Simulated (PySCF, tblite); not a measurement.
# C2H4F2: metal-cation adducts

Aim: compute the metal-cation adducts of C2H4F2 (`CC(F)F`).

Computed with tblite 0.8.0 and PySCF 2.14.0 and routines of our own; the level stands in each step. Atoms count from 0.

## Step 1: The starting structure

8 atoms, charge 0, multiplicity 1; geometry from: start built from the parent or by distance geometry.

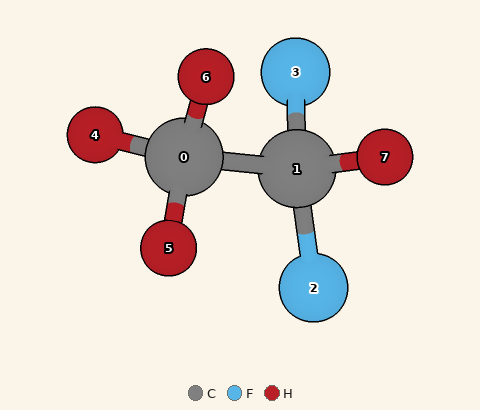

The starting geometry (carbon grey, fluorine blue, hydrogen red).

## Step 2: Relaxing the molecule with GFN2-xTB

Job settings and geometry (Å):

```
{"job": {"kind": "relax", "xc": "GFN2-xTB", "basis": "xTB"}, "charge": 0, "multiplicity": 1}
C     -0.755600    -0.144500    -0.021400
C      0.698900     0.131700     0.003200
F      1.495100    -0.898700    -0.479000
F      0.954200     1.337900    -0.633100
H     -1.231700     0.082600    -1.002600
H     -0.939500    -1.223900     0.201800
H     -1.204700     0.520700     0.769100
H      1.001400     0.213100     1.112800
```

Launch:

```console
$ OMP_NUM_THREADS=1 python redox_run.py task.json out
```

The driver reads the jobs from task.json and runs them one after another.

Log:

```text
step      E/eV     max force
  0    -429.35995    1.843
  1    -429.50315    0.986
  2    -429.55846    0.638
  3    -429.58369    0.501
  4    -429.60056    0.392
  5    -429.61158    0.407
  6    -429.62255    0.332
  7    -429.62730    0.196
  8    -429.63086    0.159
  9    -429.63384    0.214
 10    -429.63603    0.180
 11    -429.63718    0.084
 12    -429.63795    0.074
 13    -429.63872    0.108
 14    -429.63929    0.092
 15    -429.63959    0.041
 16    -429.63984    0.044
 17    -429.64025    0.099
 18    -429.64096    0.162
 19    -429.64205    0.182
 20    -429.64346    0.127
 21    -429.64520    0.135
 22    -429.64745    0.194
 23    -429.65016    0.268
 24    -429.65239    0.232
 25    -429.65348    0.103
 26    -429.65395    0.056
 27    -429.65421    0.054
 28    -429.65439    0.057
 29    -429.65448    0.031
 30    -429.65454    0.025
 31    -429.65458    0.018
 32    -429.65460    0.010
 33    -429.65460    0.008
```

Relaxation path: (not every step is listed)

```csv
step,energy from step 0 (eV),largest force (eV/Å)
0,0.0000,1.8428
1,-0.1432,0.9857
2,-0.1985,0.6382
3,-0.2237,0.5008
4,-0.2406,0.3921
5,-0.2516,0.4067
6,-0.2626,0.3318
7,-0.2673,0.1964
8,-0.2709,0.1590
10,-0.2761,0.1805
12,-0.2780,0.0735
14,-0.2793,0.0924
16,-0.2799,0.0444
18,-0.2810,0.1616
20,-0.2835,0.1271
22,-0.2875,0.1936
24,-0.2924,0.2316
26,-0.2940,0.0560
28,-0.2944,0.0569
29,-0.2945,0.0314
30,-0.2946,0.0249
31,-0.2946,0.0185
32,-0.2946,0.0105
33,-0.2946,0.0077
```

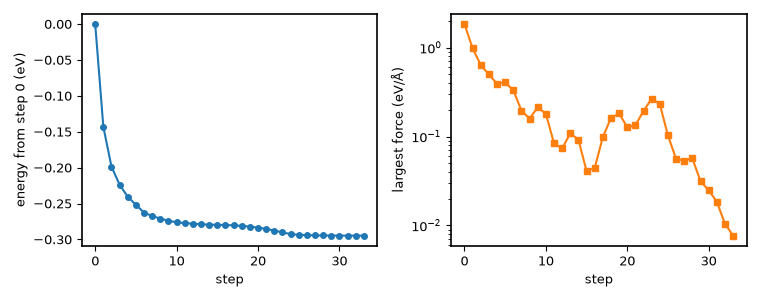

Energy and largest force along the relaxation.

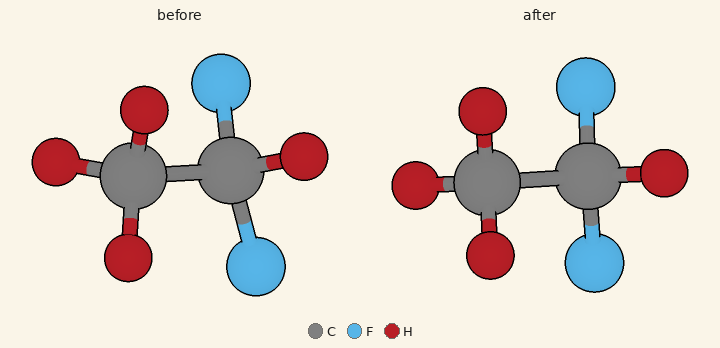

The geometry before (left) and after (right).

Distances of close pairs at the start and the end, largest changes first:

```csv
bond,before (Å),after (Å),change (Å)
C1–H7,1.153,1.101,-0.052
C0–H6,1.127,1.086,-0.041
C0–C1,1.481,1.513,+0.032
C1–F2,1.389,1.357,-0.032
C0–H5,1.117,1.086,-0.032
C1–F3,1.387,1.357,-0.031
C0–H4,1.114,1.087,-0.027
```

The end geometry stands in the next job.

## Step 3: Vibrational analysis with GFN2-xTB

Job settings and geometry (Å):

```
{"job": {"kind": "ir", "xc": "GFN2-xTB", "basis": "xTB"}, "charge": 0, "multiplicity": 1}
C     -0.781165    -0.152092     0.000996
C      0.703131     0.133562     0.061371
F      1.397579    -0.760982    -0.685813
F      0.984349     1.354116    -0.459808
H     -1.115652    -0.110767    -1.032853
H     -0.972897    -1.142488     0.402844
H     -1.317116     0.591180     0.583622
H      1.119885     0.106296     1.080511
```

Log:

```text
mode    cm-1     km/mol
  1     176.1      0.04
  2     355.3      0.08
  3     436.3     22.91
  4     524.9     11.31
  5     884.8     11.75
  6     927.9     68.16
  7    1106.0    154.69
  8    1109.0     48.86
  9    1115.4    102.61
 10    1278.0     27.07
 11    1289.7     30.94
 12    1388.1     32.78
 13    1454.9      5.42
 14    1462.3      7.48
 15    2887.5     41.27
 16    3055.4      4.75
 17    3063.0      5.40
 18    3067.0      9.54
ZPE 153.011  H(298)-E 167.279  G(298)-E 82.320 kJ/mol  S 284.96 J/(mol K)
```

The strongest bands and the atoms that carry them (share of the mass-weighted mode):

```csv
cm⁻¹,km/mol,atoms
928,68.2,"C1 22 %, H6 18 %, H5 18 %, F3 14 %"
1106,154.7,"C1 38 %, H6 16 %, H5 14 %, C0 11 %"
1109,48.9,"C1 36 %, H4 30 %, C0 19 %"
1115,102.6,"C1 45 %, H7 22 %, F3 10 %"
1278,27.1,"H7 85 %, C1 11 %"
1290,30.9,"H7 63 %, C1 24 %"
1388,32.8,"H5 26 %, H6 26 %, H4 24 %, C0 22 %"
2888,41.3,H7 93 %
```

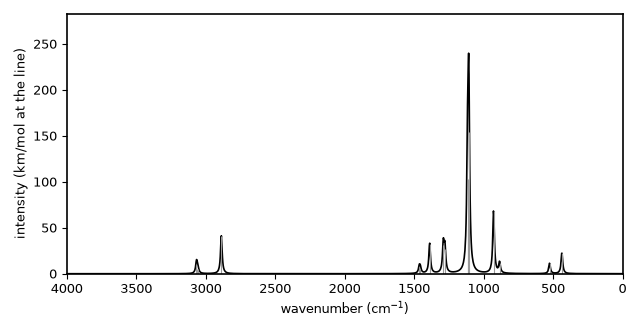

The infrared spectrum from these modes, unscaled. Lines are broadened to a width of 14 cm⁻¹ (Lorentzian).

## Step 4: Relaxing the molecule at PBE0-D3(BJ)/def2-SVP

The job, as its differences from that of step 3:

```diff
@@ -1,2 +1,2 @@
-{"job": {"kind": "ir", "xc": "GFN2-xTB", "basis": "xTB"}, "charge": 0, "multiplicity": 1}
+{"job": {"xc": "PBE0", "basis": "def2-SVP", "d3": "d3bj", "grid": 1, "kind": "geom"}, "charge": 0, "multiplicity": 1}
 C     -0.781165    -0.152092     0.000996
```

Log:

```text
step   0  E = -277.81506564  max force = 0.017541
step   1  E = -277.81557547  max force = 0.003196
step   2  E = -277.81562693  max force = 0.003216
step   3  E = -277.81566783  max force = 0.001045
step   4  E = -277.81566414  max force = 0.002031
step   5  E = -277.81569534  max force = 0.000724
step   6  E = -277.81570459  max force = 0.000235
optimisation converged
```

Wall time 20 s (1 thread of Arm Neoverse N1, shared host); peak memory 0.33 GiB.

The steps of the relaxation:

```csv
step,energy from step 0 (eV),largest force component (eV/Å)
0,0.0000,0.9020
1,-0.0139,0.1643
2,-0.0153,0.1654
3,-0.0164,0.0537
4,-0.0163,0.1044
5,-0.0171,0.0372
6,-0.0174,0.0121
```

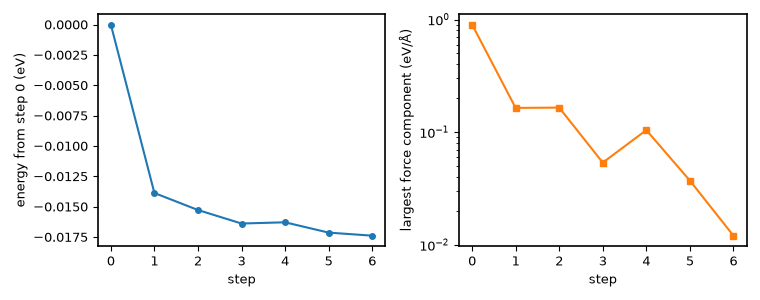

Energy and largest force along the relaxation.

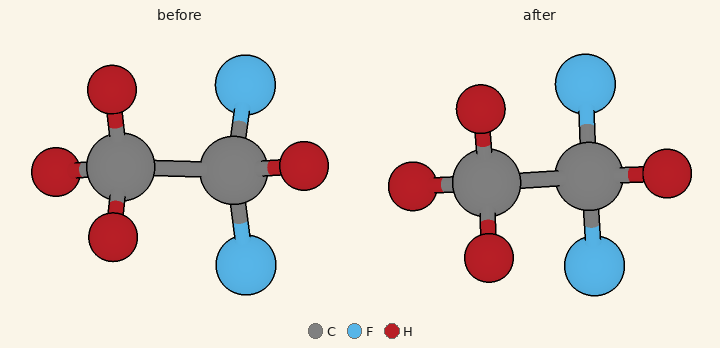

The geometry before (left) and after (right).

Distances of close pairs at the start and the end, largest changes first:

```csv
bond,before (Å),after (Å),change (Å)
C0–H5,1.086,1.099,+0.013
C0–C1,1.513,1.500,-0.013
C0–H6,1.086,1.098,+0.013
C0–H4,1.087,1.099,+0.012
C1–H7,1.101,1.105,+0.004
C1–F3,1.357,1.354,-0.003
C1–F2,1.357,1.355,-0.002
```

The final coordinates are the input of the step that follows.

```csv
at the end point,value
point group (found at 0.08 Å tolerance),Cs
"rotational constants (GHz, main isotopes)","9.553, 9.056, 5.218"
dipole moment (D),2.07
```

## Step 5: Harmonic vibrations (C₂H₄F₂): PBE0-D3(BJ)/def2-SVP

Job settings and geometry (Å):

```
{"job": {"xc": "PBE0", "basis": "def2-SVP", "d3": "d3bj", "grid": 2, "kind": "hessian"}, "charge": 0, "multiplicity": 1}
C     -0.737259    -0.227324     0.105600
C      0.692436     0.203778    -0.037244
F      1.344306    -0.616176    -0.895996
F      0.751119     1.457537    -0.544682
H     -1.217654    -0.208524    -0.883162
H     -0.789441    -1.246998     0.510975
H     -1.274593     0.454834     0.778351
H      1.248720     0.200286     0.917749
```

Log:

```text
coarse grid: 6824 points
cycle   1  E = -277.7001616636  dE =  3.461e-01  |g| = 6.759e-01  |ddm| = 2.618e+00
cycle   2  E = -277.6399253125  dE =  6.024e-02  |g| = 9.221e-01  |ddm| = 1.139e+00
cycle   3  E = -277.7793121124  dE = -1.394e-01  |g| = 5.191e-02  |ddm| = 6.641e-01
cycle   4  E = -277.7797999851  dE = -4.879e-04  |g| = 2.207e-02  |ddm| = 5.585e-02
cycle   5  E = -277.7799193195  dE = -1.193e-04  |g| = 2.326e-03  |ddm| = 2.053e-02
cycle   6  E = -277.7799204576  dE = -1.138e-06  |g| = 5.245e-04  |ddm| = 2.172e-03
final grid: 67112 points
cycle   7  E = -277.8156796169  dE = -1.609e-05  |g| = 6.023e-03  |ddm| = 1.383e-02
cycle   8  E = -277.8156750559  dE =  4.561e-06  |g| = 7.960e-03  |ddm| = 1.035e-02
cycle   9  E = -277.8156875095  dE = -1.245e-05  |g| = 5.530e-04  |ddm| = 5.650e-03
cycle  10  E = -277.8156875686  dE = -5.905e-08  |g| = 1.091e-04  |ddm| = 5.611e-04
cycle  11  E = -277.8156875708  dE = -2.198e-09  |g| = 2.124e-05  |ddm| = 9.162e-05
cycle  12  E = -277.8156875708  dE = -9.243e-11  |g| = 7.967e-06  |ddm| = 2.386e-05
converged SCF energy = -277.8156875708

mode    cm-1
  1     248.4
  2     385.0
  3     476.6
  4     580.5
  5     891.2
  6     969.3
  7    1157.1
  8    1189.3
  9    1194.2
 10    1370.8
 11    1404.4
 12    1439.9
 13    1461.0
 14    1461.8
 15    3078.1
 16    3081.8
 17    3188.5
 18    3191.2
ZPE 160.115  H(298)-E 173.736  G(298)-E 90.121 kJ/mol  S 280.44 J/(mol K)
```

Run time: 86 s. Hardware: 1 thread of Arm Neoverse N1, shared host; peak memory 1.2 GiB.

Zero-point energy 160.12 kJ/mol (xTB gave 153.01).

## Step 6: Single point (C₂H₄F₂): wB97X-D3(BJ)/def2-TZVP

Geometry: PBE0-D3(BJ)/def2-SVP.

The job, as its differences from that of step 5:

```diff
@@ -1,2 +1,2 @@
-{"job": {"xc": "PBE0", "basis": "def2-SVP", "d3": "d3bj", "grid": 2, "kind": "hessian"}, "charge": 0, "multiplicity": 1}
+{"job": {"kind": "sp", "xc": "wB97X", "basis": "def2-TZVP", "d3": "d3bj", "grid": 2}, "charge": 0, "multiplicity": 1}
 C     -0.737259    -0.227324     0.105600
```

Log:

```text
coarse grid: 6824 points
cycle   1  E = -278.3884158612  dE =  4.642e-01  |g| = 7.481e-01  |ddm| = 1.888e+00
cycle   2  E = -278.3889463412  dE = -5.305e-04  |g| = 8.316e-01  |ddm| = 6.841e-01
cycle   3  E = -278.4850565528  dE = -9.611e-02  |g| = 4.283e-02  |ddm| = 3.172e-01
cycle   4  E = -278.4853801174  dE = -3.236e-04  |g| = 1.720e-02  |ddm| = 3.467e-02
cycle   5  E = -278.4854441988  dE = -6.408e-05  |g| = 3.428e-03  |ddm| = 1.589e-02
cycle   6  E = -278.4854473657  dE = -3.167e-06  |g| = 5.165e-04  |ddm| = 3.531e-03
final grid: 67112 points
cycle   7  E = -278.4855736377  dE = -5.251e-05  |g| = 5.919e-03  |ddm| = 2.159e-02
cycle   8  E = -278.4855744818  dE = -8.441e-07  |g| = 5.338e-03  |ddm| = 5.471e-03
cycle   9  E = -278.4855779620  dE = -3.480e-06  |g| = 5.165e-04  |ddm| = 2.251e-03
cycle  10  E = -278.4855780021  dE = -4.006e-08  |g| = 1.612e-04  |ddm| = 3.335e-04
cycle  11  E = -278.4855780081  dE = -6.039e-09  |g| = 1.456e-05  |ddm| = 1.417e-04
converged SCF energy = -278.4855780081
```

Run time: 6.7 s. Hardware: 1 thread of Arm Neoverse N1, shared host; peak memory 0.6 GiB.

## Step 7: Geometry optimisation with GFN2-xTB

This step treats C2H4AgF2+, `CC(F)F.[Ag+]`.

Job settings and geometry (Å):

```
{"job": {"kind": "relax", "xc": "GFN2-xTB", "basis": "xTB"}, "charge": 1, "multiplicity": 1}
C     -0.721000    -0.233400     0.100300
C      0.681700     0.212400    -0.060300
F      1.361800    -0.623800    -0.892800
F      0.748600     1.472200    -0.565300
H     -1.220900    -0.212400    -0.871800
H     -0.800400    -1.248700     0.502200
H     -1.274200     0.460700     0.767300
H      1.260200     0.209300     0.922800
Ag     2.817800    -1.460000    -2.183100
```

Log:

```text
step      E/eV     max force
  0    -522.97313    3.029
  1    -523.11255    1.098
  2    -523.15406    0.717
  3    -523.17728    0.512
  4    -523.19058    0.439
  5    -523.20373    0.437
  6    -523.21262    0.228
  7    -523.21666    0.181
  8    -523.21883    0.153
  9    -523.22040    0.106
 10    -523.22135    0.090
 11    -523.22236    0.089
 12    -523.22396    0.145
 13    -523.22651    0.236
 14    -523.22999    0.269
 15    -523.23423    0.212
 16    -523.23887    0.195
 17    -523.24306    0.219
 18    -523.24824    0.265
 19    -523.25791    0.312
 20    -523.27307    0.388
 21    -523.30057    0.698
 22    -523.32292    0.874
 23    -523.28838    1.194
 24    -523.39178    0.826
 25    -523.42346    0.957
 26    -523.49789    0.538
 27    -523.55409    0.393
 28    -523.56676    0.378
 29    -523.57534    0.238
 30    -523.58084    0.159
 31    -523.58295    0.119
 32    -523.58412    0.101
 33    -523.58481    0.082
 34    -523.58551    0.086
 35    -523.58614    0.071
 36    -523.58663    0.074
 37    -523.58706    0.077
 38    -523.58773    0.099
 39    -523.58902    0.152
 40    -523.59137    0.195
 41    -523.59435    0.186
 42    -523.59655    0.142
 43    -523.59856    0.141
 44    -523.60066    0.172
 45    -523.60318    0.185
 46    -523.60546    0.152
 47    -523.60780    0.170
 48    -523.61043    0.175
 49    -523.61312    0.185
 50    -523.61268    0.256
 51    -523.61603    0.124
 52    -523.61657    0.073
 53    -523.61692    0.045
 54    -523.61700    0.039
 55    -523.61711    0.010
```

Along the way: (not every step is listed)

```csv
step,energy from step 0 (eV),largest force (eV/Å)
0,0.0000,3.0294
1,-0.1394,1.0975
2,-0.1809,0.7170
3,-0.2042,0.5122
4,-0.2174,0.4389
5,-0.2306,0.4368
6,-0.2395,0.2278
7,-0.2435,0.1807
8,-0.2457,0.1532
12,-0.2508,0.1449
16,-0.2657,0.1948
20,-0.2999,0.3878
24,-0.4187,0.8262
28,-0.5936,0.3776
32,-0.6110,0.1014
36,-0.6135,0.0737
40,-0.6182,0.1953
44,-0.6275,0.1719
48,-0.6373,0.1748
50,-0.6395,0.2563
51,-0.6429,0.1235
52,-0.6434,0.0729
53,-0.6438,0.0454
54,-0.6439,0.0385
55,-0.6440,0.0102
```

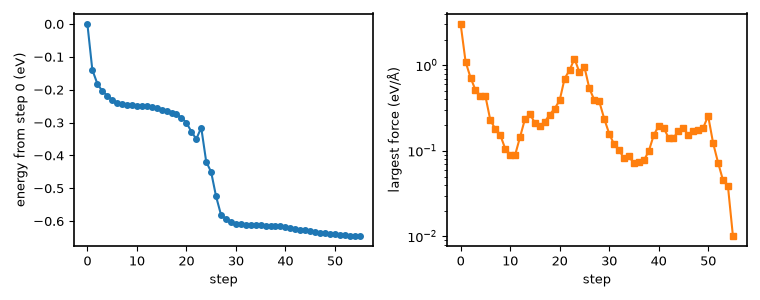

Energy and force, step by step.

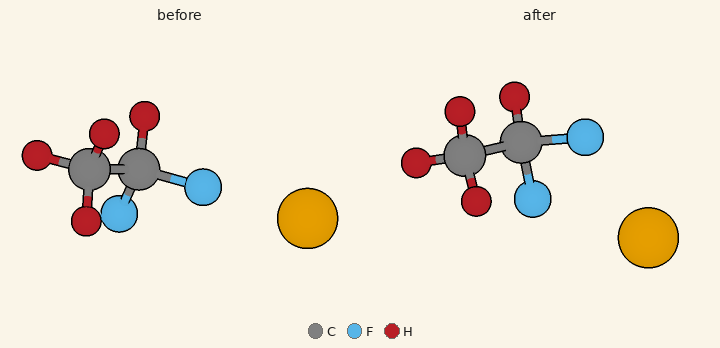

Before and after, at one scale.

Distances of close pairs at the start and the end, largest changes first:

```csv
bond,before (Å),after (Å),change (Å)
F3–Ag8,3.937,2.446,-1.491
F2–Ag8,2.118,2.446,+0.329
C1–H7,1.141,1.098,-0.042
C1–F3,1.359,1.391,+0.032
C1–F2,1.362,1.391,+0.029
C0–H6,1.110,1.087,-0.023
C0–C1,1.481,1.498,+0.017
C0–H5,1.095,1.087,-0.008
```

The next job starts from the end point, and lists it.

## Step 8: Vibrational analysis with GFN2-xTB

Job settings and geometry (Å):

```
{"job": {"kind": "ir", "xc": "GFN2-xTB", "basis": "xTB"}, "charge": 1, "multiplicity": 1}
C     -0.744506    -0.206723     0.076413
C      0.741545    -0.021866     0.081834
F      1.406078    -1.157667    -0.368593
F      1.154035     0.894205    -0.879576
H     -1.086118    -0.498866    -0.914926
H     -1.016431    -0.978920     0.791383
H     -1.227423     0.723698     0.363812
H      1.190049     0.271836     1.040302
Ag     2.436326    -0.449420    -2.471269
```

Log:

```text
mode    cm-1     km/mol
  1      54.2      7.56
  2     145.0      4.46
  3     161.4      7.29
  4     189.0      0.54
  5     347.0      1.04
  6     452.1     43.25
  7     540.3     13.27
  8     801.2    142.63
  9     857.3     51.62
 10    1041.0     87.45
 11    1055.2    149.65
 12    1110.4     35.20
 13    1191.7      5.66
 14    1247.5     19.29
 15    1382.7     57.01
 16    1429.8     22.61
 17    1430.4     18.47
 18    2904.2      0.08
 19    3046.5      1.58
 20    3063.2      2.49
 21    3065.0      2.69
ZPE 152.615  H(298)-E 172.459  G(298)-E 68.665 kJ/mol  S 348.13 J/(mol K)
```

Which atoms move in the most intense modes:

```csv
cm⁻¹,km/mol,atoms
452,43.2,"F2 22 %, F3 22 %, C0 21 %, C1 15 %"
801,142.6,"C1 44 %, F2 18 %, F3 18 %"
857,51.6,"C1 19 %, C0 18 %, F3 16 %, F2 16 %"
1041,87.5,"H6 26 %, H5 25 %, C0 18 %, C1 17 %"
1055,149.7,"C1 39 %, H7 24 %, C0 12 %"
1110,35.2,"C1 37 %, H4 31 %, C0 24 %"
1383,57.0,"H5 31 %, H6 31 %, C0 20 %, H4 17 %"
1430,22.6,"H6 47 %, H4 26 %, H5 21 %"
```

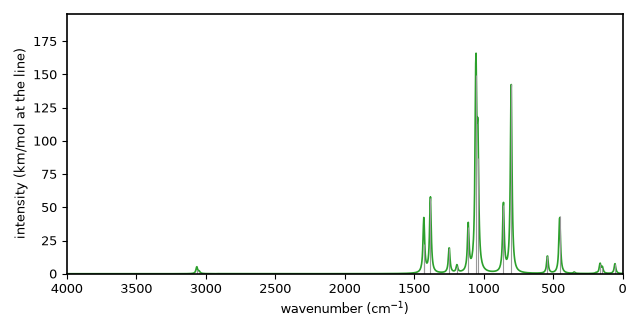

The infrared spectrum from these modes, unscaled. Lines are broadened to a width of 14 cm⁻¹ (Lorentzian).

## Step 9: Relaxing the molecule at PBE0-D3(BJ)/def2-SVP

This step treats C₂H₄AgF₂+, `CC(F)F.[Ag+]`.

The job, as its differences from that of step 8:

```diff
@@ -1,2 +1,2 @@
-{"job": {"kind": "ir", "xc": "GFN2-xTB", "basis": "xTB"}, "charge": 1, "multiplicity": 1}
+{"job": {"xc": "PBE0", "basis": "def2-SVP", "d3": "d3bj", "grid": 1, "kind": "geom"}, "charge": 1, "multiplicity": 1}
 C     -0.744506    -0.206723     0.076413
```

Log:

```text
step   0  E = -424.51185044  max force = 0.015883
step   1  E = -424.51259791  max force = 0.006965
step   2  E = -424.51294253  max force = 0.003189
step   3  E = -424.51283689  max force = 0.004076
step   4  E = -424.51307141  max force = 0.000463
step   5  E = -424.51308170  max force = 0.000221
optimisation converged
```

Run time: 49 s. Hardware: 1 thread of Arm Neoverse N1, shared host; peak memory 0.45 GiB.

Along the way: (the energy doesn't fall at every step)

```csv
step,energy from step 0 (eV),largest force component (eV/Å)
0,0.0000,0.8167
1,-0.0203,0.3582
2,-0.0297,0.1640
3,-0.0268,0.2096
4,-0.0332,0.0238
5,-0.0335,0.0114
```

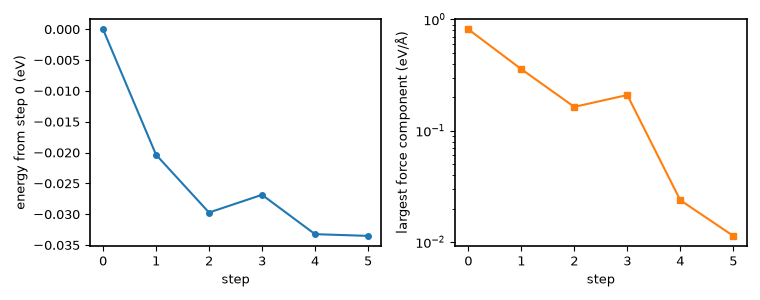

Energy and largest force along the relaxation.

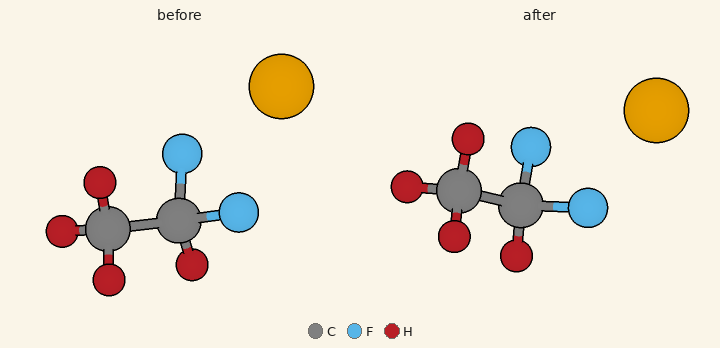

The geometry before (left) and after (right).

Close pairs (by a distance rule), those that changed most:

```csv
bond,before (Å),after (Å),change (Å)
F2–Ag8,2.446,2.412,-0.034
F3–Ag8,2.446,2.419,-0.027
C0–C1,1.498,1.484,-0.014
C0–H5,1.087,1.099,+0.012
C0–H6,1.087,1.099,+0.012
C0–H4,1.088,1.099,+0.011
C1–F2,1.391,1.388,-0.003
C1–F3,1.391,1.388,-0.003
```

The final coordinates are the input of the step that follows.

```csv
at the end point,value
point group (found at 0.08 Å tolerance),Cs
"rotational constants (GHz, main isotopes)","8.297, 1.366, 1.260"
```

(Part 1 of 3 ends here.)
